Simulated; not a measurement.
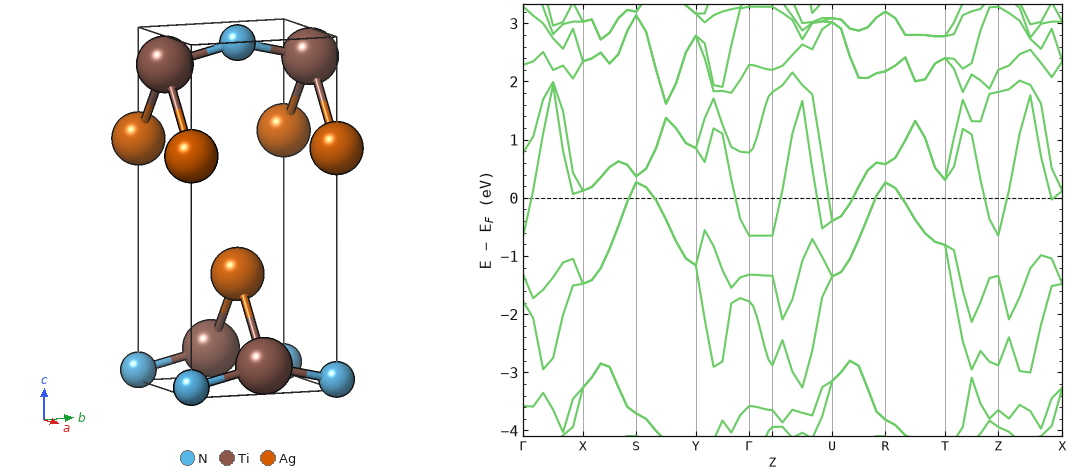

Band structure of TiAgN, space group Pmmn, 6 atoms in the cell, a structure borrowed from another compound, beside the structure. Computed with an electronic-structure code: DFT with r2SCAN, PAW plane waves, no spin polarisation, 10×11×5 k mesh, 500 eV cutoff. Energies are counted from the Fermi level. The path runs straight from each named point to the next. The path has few k points, so lines between them are rough.

A metal: bands cross the Fermi level along this path. At X the nearest levels lie 1.48 eV below and 0.12 eV above the Fermi level.

The structure was built from a prototype or by substitution, so it need not be a known phase. The atoms aren't at rest in this cell (largest force 5.2 eV/Å), so the relaxed material can differ. The cell is at 72 GPa in this functional.

Run time: the run behind this (6 atoms in its input) took 2.1 min on one thread (processor not recorded). The program was a development build.
